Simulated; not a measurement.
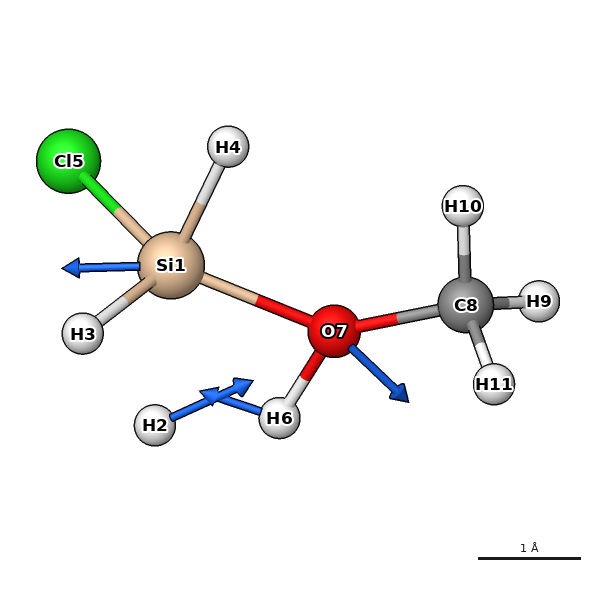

Arrows show the forces on the atoms, 0.9 Å of arrow for 1 eV/Å; forces under a tenth of the largest aren't drawn. Level of theory: PBE0-D4/def2-SVP.

On which atom is the force largest, and how large is it?

Answer. On H2: 1.07 eV/Å.

Which bond do the forces act along most?

Answer. Si1–O7, now 1.760 Å: the forces push its atoms apart, so a first step downhill lengthens it.

List the force components in the frame of the picture (x right, y up, z towards the viewer), in eV/Å.

```
atom     Fx     Fy     Fz
 Si1  −0.87  −0.02  −0.08
  H2   0.91   0.41   0.38
  H3   0.00   0.00   0.00
  H4   0.00   0.00   0.00
 Cl5   0.00   0.00   0.00
  H6  −0.69   0.23   0.04
  O7   0.65  −0.61  −0.33
  C8   0.02   0.00   0.01
  H9  −0.01   0.00   0.01
 H10   0.00  −0.01  −0.01
 H11   0.00   0.01  −0.01
```

Timing: the PBE0-D4/def2-SVP run behind this (11 atoms in its input) took 56 s of wall time on 4 threads of Arm Neoverse V1. Command: `dft run in.yaml --threads 4 --pin off --events-out ev --progress --plain --max-ram 9574MiB`. The host was shared, and the program was a development build.
